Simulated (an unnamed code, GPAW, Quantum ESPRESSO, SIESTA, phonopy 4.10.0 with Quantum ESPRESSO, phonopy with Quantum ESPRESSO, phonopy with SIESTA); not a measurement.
# CsHgH3 (Pm-3m): zone-centre modes from displaced atoms

Wanted: relaxed cell and Γ modes of CsHgH3 (Pm-3m), from more than one program.

Method: DFT LDA, plane waves, GBRV ultrasoft pseudopotentials (first level), in Quantum ESPRESSO 7.5.

The structure was built from a prototype and need not be the compound's stable phase.

## 1. The structure

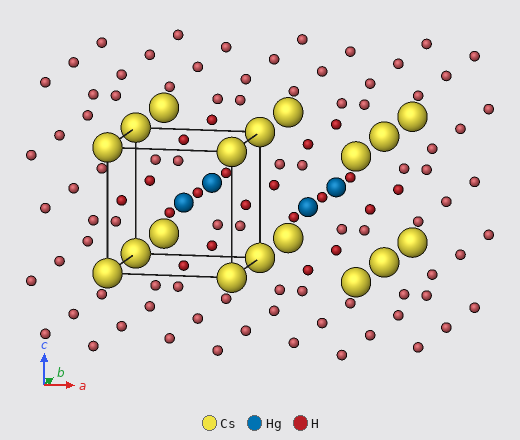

The starting structure, seen slightly off an axis (caesium yellow, mercury blue, hydrogen red). 2×2×1 cells are drawn. Some periodic images of atoms are drawn too.

## 2. A probe with smearing

A cheap run with smearing and empty bands tells whether the crystal has a gap, which sets the smearing width and the k meshes later on.

This step: DFT LDA, scalar-relativistic, plane waves, PAW; PAW set soft_1 (unnamed code).

The input, input.yaml:

```yaml
crystal:
  lattice:
    - [4.6452, 0.0, 0.0]
    - [0.0, 4.6452, 0.0]
    - [0.0, 0.0, 4.6452]
  atoms:
    - { symbol: Cs, position: [0.0, 0.0, 0.0] }
    - { symbol: Hg, position: [0.5, 0.5, 0.5] }
    - { symbol: H, position: [0.5, 0.5, 0.0] }
    - { symbol: H, position: [0.5, 0.0, 0.5] }
    - { symbol: H, position: [0.0, 0.5, 0.5] }
kpoints:
  mp_grid: { grid: [4, 4, 4] }
hamiltonian:
  xc: lda
  pseudopotentials: { kind: paw, paw: { folder: soft_1 }, xc_functional: pbe }
scf:
  occupations: { method: gaussian, width: 0.1 }
output:
  forces: true
  stress: true
  eigenvalues: true
```

The run is started by

```
$ dft run input.yaml --threads 4 --pin off --max-ram 9216MiB --backend cpu --events-out ev --progress --plain --runs-dir out
```

Numbers of over 12 decimals in the logs are rounded to 6 here.

What it wrote:

```text
Engine: dft, aarch64-unknown-linux-gnu
Pseudopotentials: kind: paw
Pseudopotential: Cs, paw, valence charge 9, recommended cutoff 420 eV (normal), soft_1/Cs.paw
Pseudopotential: Hg, paw, valence charge 20, recommended cutoff 420 eV (normal), soft_1/Hg.paw
Pseudopotential: H, paw, valence charge 1, recommended cutoff 420 eV (normal), soft_1/H.paw
Functional definition: SPW92
  exchange = slater_x
  correlation = pw_c
Crystal: 5 atoms, lattice volume = 100.234 Å³
Basis set: ecut = 420 eV, 1935 PW (Γ)
Bands: 21, of which v1, the nominal top of the filled ones, is band 16 counted from 1 (15 counted from 0)
Symmetry: 48 space group operations
Space group: Pm-3m (ITA 221), of the structure as read, at distance tolerance 4.6e-5 Å
k-points: 10 of 64
Non-local potential: Cs, projectors of the file, l = 0: 3, l = 1: 2, l = 2: 2, l = 3: 2
Non-local potential: Hg, projectors of the file, l = 0: 3, l = 1: 2, l = 2: 2, l = 3: 1
[...]
--- Forces (eV/Å), atoms counted from 1 ---
  atom   1  Cs    -0.00000000     0.00000000     0.00000000
  atom   2  Hg     0.00000000    -0.00000000    -0.00000000
  atom   3  H      0.00000000     0.00000000    -0.00000000
  atom   4  H     -0.00000000    -0.00000000    -0.00000000
  atom   5  H      0.00000000    -0.00000000    -0.00000000
  max |Σ_I F_I| component: 5.94e-29 eV/Å
--- Stress (GPa, compression-positive) ---
       -7.832351       0.000000       0.000000
        0.000000      -7.832351       0.000000
        0.000000       0.000000      -7.832351
  P = ⅓ Tr σ = -7.8324 GPa (-78.324 kbar)
--- Band table (eV; the first three rows and the last of 10) ---
  k-point 0: bands = [... 12 lower, -1.1000, -1.1000, 5.0861, 5.0861, 8.8261, 8.8261, 8.8261, 9.4997, ... 1 higher]
  k-point 1: bands = [... 12 lower, -1.0866, -0.5043, 3.7251, 5.2420, 8.2062, 8.4519, 8.4519, 9.5555, ... 1 higher]
  k-point 2: bands = [... 12 lower, -1.0723, 0.4897, 2.0721, 5.4355, 8.1109, 8.1109, 8.7443, 8.7828, ... 1 higher]
  k-point 9: bands = [... 12 lower, -1.0562, 2.1695, 2.3033, 2.3033, 2.3033, 11.2190, 11.2190, 11.2190, ... 1 higher]
[key lines of the parts left out:]
SCF converged after 8 iterations
Free energy (F): -19075.073901 eV
Fermi energy:    5.213713 eV
```

The job ended after 1.2 s (4 threads of Arm Neoverse V1, shared host; peak memory 0.35 GiB).

Worked out from the results:

```yaml
pressure: -7.832 GPa
volume_per_atom: 20.05 Å³
gap_on_the_k_mesh: 0 eV
```

No gap opens on this mesh, so smearing is kept; the start stands at -7.8 GPa.

## 3. Relaxing the cell, Quantum ESPRESSO LDA

A level has its own equilibrium cell, which is sought here; levels that aren't relaxed below take the first one's cell. Plane waves with GBRV ultrasoft potentials: the basis doesn't move with the atoms and converges with the cutoff.

This step: DFT LDA, plane waves, GBRV ultrasoft pseudopotentials (Quantum ESPRESSO 7.5).

The input, relax.py:

```python
import os
import numpy as np
from ase.io import read, write
from ase.calculators.espresso import Espresso, EspressoProfile
from ase.constraints import FixSymmetry
from ase.optimize import BFGS
from ase.filters import FrechetCellFilter

def calculator(label):
    return Espresso(profile=EspressoProfile(command='mpirun -n 4 pw.x -nk 4', pseudo_dir=os.path.abspath('pseudo')), directory=label,
                    pseudopotentials={'Cs': 'Cs.upf', 'Hg': 'Hg.upf', 'H': 'H.upf'}, kpts=(8, 8, 8),
                    input_data=dict(ecutwfc=54.0, ecutrho=324.0, occupations='smearing', smearing='fd', degauss=0.00735, conv_thr=1e-10,
                                    mixing_beta=0.7, electron_maxstep=200, tprnfor=True, tstress=True, disk_io='none'))

atoms = read('POSCAR')
atoms.set_constraint(FixSymmetry(atoms, symprec=1e-3))
atoms.calc = calculator('relax')
opt = BFGS(FrechetCellFilter(atoms), trajectory='relax.traj')
if not opt.run(fmax=0.002, steps=80):
    raise RuntimeError('relaxation not converged')
print('cell', atoms.cell.cellpar().round(4), 'volume per atom', round(atoms.get_volume() / len(atoms), 4))
```

The input, POSCAR:

```
Cs Hg H 
 1.0000000000000000
     4.6452000000000000    0.0000000000000000    0.0000000000000000
     0.0000000000000000    4.6452000000000000    0.0000000000000000
     0.0000000000000000    0.0000000000000000    4.6452000000000000
 Cs  Hg  H  
   1   1   3
Direct
  0.0000000000000000  0.0000000000000000  0.0000000000000000
  0.5000000000000000  0.5000000000000000  0.5000000000000000
  0.5000000000000000  0.5000000000000000  0.0000000000000000
  0.5000000000000000  0.0000000000000000  0.5000000000000000
  0.0000000000000000  0.5000000000000000  0.5000000000000000
```

The run is started by

```
$ python relax.py
```

What it wrote:

```text
[clock times left out]
Step          Energy          fmax
BFGS:    0    -2366.441061        0.968876
BFGS:    1    -2366.480716        0.954602
BFGS:    2    -2366.976796        0.693291
BFGS:    3    -2367.281957        0.313140
BFGS:    4    -2367.333964        0.109874
BFGS:    5    -2367.341036        0.010984
BFGS:    6    -2367.341052        0.000333
cell [ 4.1699  4.1699  4.1699 90.     90.     90.    ] volume per atom 14.5015
```

The steps of the relaxation:

```csv
step,energy less that of the first step (eV),volume (Å³)
1,0.0000,100.23
2,-0.0397,99.40
3,-0.5357,88.16
4,-0.8409,78.19
5,-0.8929,70.83
6,-0.9000,72.68
7,-0.9000,72.51
```

```csv
"conventional cell, symmetrised",before,after,change
a (Å),4.645,4.170,-10.2 %
b (Å),4.645,4.170,-10.2 %
c (Å),4.645,4.170,-10.2 %
volume (Å³/atom),20.05,14.50,-27.7 %
```

Final coordinates:

```xyz
5
Lattice="4.1699 0.0000 0.0000 0.0000 4.1699 0.0000 0.0000 0.0000 4.1699" Properties=species:S:1:pos:R:3 pbc="T T T"
Cs    0.0000    0.0000    0.0000
Hg    2.0850    2.0850    2.0850
H     2.0850    2.0850    0.0000
H     2.0850    0.0000    2.0850
H     0.0000    2.0850    2.0850
```

Numbers from this step:

| Property | Result |
| --- | --- |
| volume per atom | 14.50 Å³ |

The cutoff is raised for this step, since the stress converges more slowly than the forces and a low one would shrink the cell.

## 4. Forces on displaced atoms, Quantum ESPRESSO LDA (own cell)

At the zone centre all cells move alike, so single atoms of the unit cell are moved, by 0.01 Å along the few directions that symmetry leaves unlike.

The input, forces.py:

```python
import os
import numpy as np
from ase.io import read, write
from ase.calculators.espresso import Espresso, EspressoProfile
from glob import glob

def calculator(label):
    return Espresso(profile=EspressoProfile(command='mpirun -n 4 pw.x -nk 4', pseudo_dir=os.path.abspath('pseudo')), directory=label,
                    pseudopotentials={'Cs': 'Cs.upf', 'Hg': 'Hg.upf', 'H': 'H.upf'}, kpts=(8, 8, 8),
                    input_data=dict(ecutwfc=40.0, ecutrho=240.0, occupations='smearing', smearing='fd', degauss=0.00735, conv_thr=1e-10,
                                    mixing_beta=0.7, electron_maxstep=200, tprnfor=True, tstress=False, disk_io='none'))

forces = []
for name in sorted(glob('POSCAR-*')):
    atoms = read(name, format='vasp')
    atoms.calc = calculator(name.replace('POSCAR', 'disp'))
    forces.append(atoms.get_forces())
    print(name, 'energy', round(atoms.get_potential_energy(), 6), 'eV  largest force', round(float(abs(forces[-1]).max()), 5), 'eV/A', flush=True)
np.save('forces.npy', np.array(forces))
```

The input, POSCAR:

```
Cs Hg H 
 1.0000000000000000
     4.1699231999999986    0.0000000000000000    0.0000000000000000
     0.0000000000000000    4.1699231999999986    0.0000000000000000
     0.0000000000000000    0.0000000000000000    4.1699231999999986
 Cs  Hg  H  
   1   1   3
Direct
  0.0000000000000000  0.0000000000000000  0.0000000000000000
  0.5000000000000000  0.5000000000000000  0.5000000000000000
  0.5000000000000000  0.5000000000000000  0.0000000000000000
  0.5000000000000000  0.0000000000000000  0.5000000000000000
  0.0000000000000000  0.5000000000000000  0.5000000000000000
```

The input, displace.py:

```python
import phonopy
from phonopy.interface.calculator import read_crystal_structure, write_supercells_with_displacements

cell, info = read_crystal_structure('POSCAR', interface_mode='vasp')
ph = phonopy.Phonopy(cell, supercell_matrix=[1, 1, 1], primitive_matrix='P')
ph.generate_displacements(distance=0.01)
write_supercells_with_displacements('vasp', ph.supercell, ph.supercells_with_displacements)
ph.save('phonopy_disp.yaml')
print(len(ph.supercells_with_displacements), 'displaced supercells of', len(ph.supercell), 'atoms')
```

The run is started by

```
$ python displace.py
$ python forces.py
```

What it wrote:

```text
POSCAR-001 energy -2367.337173 eV  largest force 0.0373 eV/A
POSCAR-002 energy -2367.337292 eV  largest force 0.02632 eV/A
POSCAR-003 energy -2367.337294 eV  largest force 0.01558 eV/A
```

The largest force components lie between 0.016 and 0.037 eV/Å. The forces are taken at 40 Ry, well under the cutoff of the relaxation, so they carry a larger basis error.

## 5. Force constants by phonopy, Quantum ESPRESSO LDA (own cell)

Forces over shifts give the constants, symmetry fills in the rest, and the drift of the forces is removed so that the acoustic modes vanish at Γ.

The input, phonons.py:

```python
import numpy as np
import phonopy

ph = phonopy.load('phonopy_disp.yaml', produce_fc=False, is_nac=False)
f = np.load('forces.npy')
ph.forces = f - f.mean(axis=1, keepdims=True)
ph.produce_force_constants()
ph.symmetrize_force_constants()
ph.run_qpoints([[0, 0, 0]])
print('THz', np.round(ph.qpoints.frequencies[0], 3))
ph.set_irreps([0, 0, 0], degeneracy_tolerance=0.05)
ph.show_irreps()
```

The run is started by

```
$ python phonons.py
```

What it wrote:

```text
THz [-0.    -0.     0.     2.597  2.597  2.597 16.804 16.804 16.804 21.65
 21.65  21.65  27.132 27.132 27.132]

-------------------------------
  Irreducible representations
-------------------------------
q-point: [0. 0. 0.]
Point group: m-3m
Point group at q-point: m-3m

Original rotation matrices:

     1         2         3         4         5         6
 --------  --------  --------  --------  --------  --------
  1  0  0  -1  0  0   0 -1  0   0  1  0  -1  0  0   1  0  0
  0  1  0   0 -1  0   1  0  0  -1  0  0   0 -1  0   0  1  0
  0  0  1   0  0 -1   0  0  1   0  0 -1   0  0  1   0  0 -1

     7         8         9        10        11        12
 --------  --------  --------  --------  --------  --------
  0  1  0   0 -1  0   1  0  0  -1  0  0   0 -1  0   0  1  0
 -1  0  0   1  0  0   0 -1  0   0  1  0  -1  0  0   1  0  0
  0  0  1   0  0 -1   0  0 -1   0  0  1   0  0 -1   0  0  1

    13        14        15        16        17        18
 --------  --------  --------  --------  --------  --------
 -1  0  0   1  0  0   0  1  0   0 -1  0   0  0  1   0  0 -1
  0  1  0   0 -1  0   1  0  0  -1  0  0   1  0  0  -1  0  0
  0  0 -1   0  0  1   0  0 -1   0  0  1   0  1  0   0 -1  0

    19        20        21        22        23        24
 --------  --------  --------  --------  --------  --------
  0  0  1   0  0 -1   0  0  1   0  0 -1   0  0  1   0  0 -1
  0 -1  0   0  1  0  -1  0  0   1  0  0   0  1  0   0 -1  0
  1  0  0  -1  0  0   0 -1  0   0  1  0  -1  0  0   1  0  0

    25        26        27        28        29        30
 --------  --------  --------  --------  --------  --------
  0  0 -1   0  0  1   0  0 -1   0  0  1   0  0 -1   0  0  1
  1  0  0  -1  0  0   0 -1  0   0  1  0  -1  0  0   1  0  0
  0 -1  0   0  1  0  -1  0  0   1  0  0   0  1  0   0 -1  0

    31        32        33        34        35        36
 --------  --------  --------  --------  --------  --------
  0  0 -1   0  0  1   0  1  0   0 -1  0   1  0  0  -1  0  0
[...]
37        38        39        40        41        42
 --------  --------  --------  --------  --------  --------
[...]
43        44        45        46        47        48
 --------  --------  --------  --------  --------  --------
[...]
Transformation matrix:

 1.000  0.000  0.000
 0.000  1.000  0.000
 0.000  0.000  1.000

Rotation matrices after transformation matrix:

     E         i        C4        S4       C4^2       sgh
 --------  --------  --------  --------  --------  --------
[...]
C4        S4       C4^2       sgh       C2        sgd
 --------  --------  --------  --------  --------  --------
[...]
C4^2       sgh       C2        sgd       C3        S6
 --------  --------  --------  --------  --------  --------
[...]
C2        sgd       C3        S6        C4        S4
 --------  --------  --------  --------  --------  --------
[...]
C3        S6        C2        sgd       C3        S6
 --------  --------  --------  --------  --------  --------
[...]
C4        S4        C3        S6        C4        S4
 --------  --------  --------  --------  --------  --------
[...]
0  1  0   0 -1  0   0  0  1   0  0 -1   0  0  1   0  0 -1
  1  0  0  -1  0  0   1  0  0  -1  0  0   0 -1  0   0  1  0

    C3        S6        C2        sgd       C3        S6
 --------  --------  --------  --------  --------  --------
  0 -1  0   0  1  0  -1  0  0   1  0  0   0 -1  0   0  1  0
  0  0  1   0  0 -1   0  0  1   0  0 -1   0  0 -1   0  0  1
 -1  0  0   1  0  0   0  1  0   0 -1  0   1  0  0  -1  0  0

    C2        sgd       C3        S6        C4        S4
 --------  --------  --------  --------  --------  --------
 -1  0  0   1  0  0   0  1  0   0 -1  0   1  0  0  -1  0  0
  0  0 -1   0  0  1   0  0 -1   0  0  1   0  0 -1   0  0  1
  0 -1  0   0  1  0  -1  0  0   1  0  0   0  1  0   0 -1  0

Character table:

  1 (  -0.000): T1u
    ( 3,   0.0) ( 3, 180.0) ( 1,   0.0) ( 1, 180.0) ( 1, 180.0) ( 1,   0.0)
    ( 1,   0.0) ( 1, 180.0) ( 1, 180.0) ( 1,   0.0) ( 1, 180.0) ( 1,   0.0)
    ( 1, 180.0) ( 1,   0.0) ( 1, 180.0) ( 1,   0.0) ( 0,   0.0) ( 0,   0.0)
    ( 1, 180.0) ( 1,   0.0) ( 0,   0.0) ( 0,   0.0) ( 1,   0.0) ( 1, 180.0)
    ( 0,   0.0) ( 0,   0.0) ( 1, 180.0) ( 1,   0.0) ( 0,   0.0) ( 0,   0.0)
    ( 1,   0.0) ( 1, 180.0) ( 0,   0.0) ( 0,   0.0) ( 1,   0.0) ( 1, 180.0)
    ( 0,   0.0) ( 0,   0.0) ( 1, 180.0) ( 1,   0.0) ( 0,   0.0) ( 0,   0.0)
    ( 1, 180.0) ( 1,   0.0) ( 0,   0.0) ( 0,   0.0) ( 1,   0.0) ( 1, 180.0)

  4 (   2.597): T1u
    ( 3,   0.0) ( 3, 180.0) ( 1,   0.0) ( 1, 180.0) ( 1, 180.0) ( 1,   0.0)
    ( 1,   0.0) ( 1, 180.0) ( 1, 180.0) ( 1,   0.0) ( 1, 180.0) ( 1,   0.0)
    ( 1, 180.0) ( 1,   0.0) ( 1, 180.0) ( 1,   0.0) ( 0,   0.0) ( 0,   0.0)
    ( 1, 180.0) ( 1,   0.0) ( 0,   0.0) ( 0,   0.0) ( 1,   0.0) ( 1, 180.0)
    ( 0,   0.0) ( 0,   0.0) ( 1, 180.0) ( 1,   0.0) ( 0,   0.0) ( 0,   0.0)
    ( 1,   0.0) ( 1, 180.0) ( 0,   0.0) ( 0,   0.0) ( 1,   0.0) ( 1, 180.0)
    ( 0,   0.0) ( 0,   0.0) ( 1, 180.0) ( 1,   0.0) ( 0,   0.0) ( 0,   0.0)
    ( 1, 180.0) ( 1,   0.0) ( 0,   0.0) ( 0,   0.0) ( 1,   0.0) ( 1, 180.0)

  7 (  16.804): T1u
[...]
10 (  21.650): T2u
[...]
13 (  27.132): T1u
    ( 3,   0.0) ( 3, 180.0) ( 1,   0.0) ( 1, 180.0) ( 1, 180.0) ( 1,   0.0)
    ( 1,   0.0) ( 1, 180.0) ( 1, 180.0) ( 1,   0.0) ( 1, 180.0) ( 1,   0.0)
    ( 1, 180.0) ( 1,   0.0) ( 1, 180.0) ( 1,   0.0) ( 0,   0.0) ( 0,   0.0)
    ( 1, 180.0) ( 1,   0.0) ( 0,   0.0) ( 0,   0.0) ( 1,   0.0) ( 1, 180.0)
    ( 0,   0.0) ( 0,   0.0) ( 1, 180.0) ( 1,   0.0) ( 0,   0.0) ( 0,   0.0)
    ( 1,   0.0) ( 1, 180.0) ( 0,   0.0) ( 0,   0.0) ( 1,   0.0) ( 1, 180.0)
    ( 0,   0.0) ( 0,   0.0) ( 1, 180.0) ( 1,   0.0) ( 0,   0.0) ( 0,   0.0)
    ( 1, 180.0) ( 1,   0.0) ( 0,   0.0) ( 0,   0.0) ( 1,   0.0) ( 1, 180.0)
```

Numbers from this step:

| Quantity | Value |
| --- | --- |
| highest optical zone-centre mode (no LO-TO term) | 905.0 cm⁻¹ |
| lowest optical zone-centre mode | 86.62 cm⁻¹ |

No LO-TO term; unit eigenvectors of the mass-weighted matrix. The modes at Γ (shares of kinetic energy by element, %):

```csv
mode,frequency (cm⁻¹),symmetry,Cs %,Hg %,H %
1,0.0,T1u,39,60,1
2,0.0,T1u,39,60,1
3,0.0,T1u,39,60,1
4,86.6,T1u,60,40,0
5,86.6,T1u,60,40,0
6,86.6,T1u,60,40,0
7,560.5,T1u,1,0,99
8,560.5,T1u,1,0,99
9,560.5,T1u,1,0,99
10,722.2,T2u,0,0,100
11,722.2,T2u,0,0,100
12,722.2,T2u,0,0,100
13,905.0,T1u,0,0,100
14,905.0,T1u,0,0,100
15,905.0,T1u,0,0,100
```

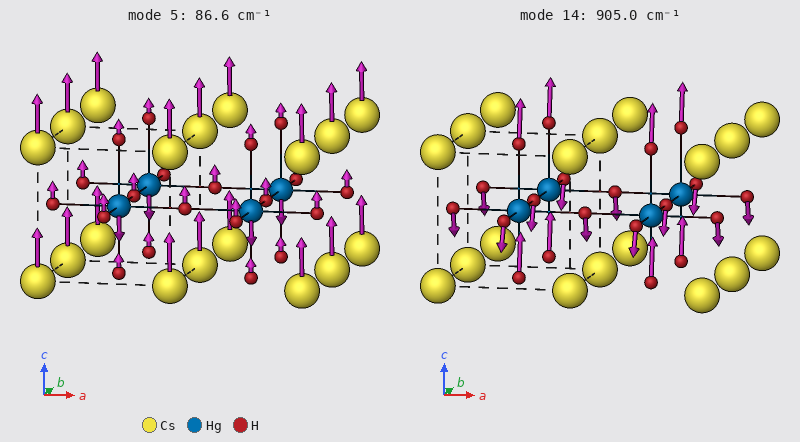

Displacement patterns of modes 5 and 14 at Γ; arrows are exaggerated. 2×2×1 cells are drawn. Some periodic images of atoms are drawn too.

The lowest optical mode at Γ lies at 87 cm⁻¹.

## 6. Forces on displaced atoms, SIESTA LDA DZP

Strictly confined atomic orbitals (DZP) keep the basis small; forces then carry an error of the basis and a ripple from the real-space grid.

This step: DFT LDA, numerical atomic orbitals (DZP), PseudoDojo norm-conserving pseudopotentials converted to PSML (SIESTA 5.4.2).

The input, forces.py:

```python
import os
import numpy as np
from ase.io import read, write
from ase.units import Rydberg
from ase.calculators.siesta import Siesta
from ase.calculators.siesta.parameters import Species
from glob import glob

def calculator(label):
    return Siesta(label='siesta', directory=label, command='mpirun -n 4 siesta < PREFIX.fdf > PREFIX.out', xc='PW92', basis_set='DZP',
                  energy_shift=0.01 * Rydberg, mesh_cutoff=800 * Rydberg, spin='non-polarized', pseudo_path=os.path.abspath('pseudo'), symlink_pseudos=True,
                  species=[Species(symbol=e, basis_set='DZP', pseudopotential=e + '.psml') for e in ['Cs', 'Hg', 'H']],
                  fdf_arguments={'kgrid.MonkhorstPack': ['8 0 0 0.0', '0 8 0 0.0', '0 0 8 0.0'], 'SCF.DM.Tolerance': 1e-6, 'MaxSCFIterations': 200, 'SCF.MustConverge': True,
                                 'ElectronicTemperature': '0.1 eV', 'SCF.Mixer.Weight': 0.2, 'SCF.Mixer.History': 8, 'Diag.ParallelOverK': True,
                                 'Grid.CellSampling': ['0.5 0.5 0.0', '0.5 0.0 0.5', '0.0 0.5 0.5']})

forces = []
for name in sorted(glob('POSCAR-*')):
    atoms = read(name, format='vasp')
    atoms.calc = calculator(name.replace('POSCAR', 'disp'))
    forces.append(atoms.get_forces())
    print(name, 'energy', round(atoms.get_potential_energy(), 6), 'eV  largest force', round(float(abs(forces[-1]).max()), 5), 'eV/A', flush=True)
np.save('forces.npy', np.array(forces))
```

POSCAR is that of step 4.

displace.py is that of step 4.

The run is started by

```
$ python displace.py
$ python forces.py
```

What it wrote:

```text
POSCAR-001 energy -5218.097908 eV  largest force 0.04699 eV/A
POSCAR-002 energy -5218.098065 eV  largest force 0.01831 eV/A
POSCAR-003 energy -5218.098038 eV  largest force 0.01548 eV/A
```

Worked out from the results:

* net force left over, by displaced cell: 1.10e-4, 9.00e-5, 3.00e-5 eV/Å

The largest force components lie between 0.015 and 0.047 eV/Å.

(Continued in part 2 of 2.)

[Host names and launcher messages were left out of these logs when they were recorded.]

[Logs are printed without paths, hosts, clocks, repeated set-up lines and the standing remarks that a program may print on its own settings, such as how far it seeks lower states.]

[Hosts, paths, dates, database ids (printed as entryN), source tags and the programs' standing remarks are cut or masked in the printed files.]
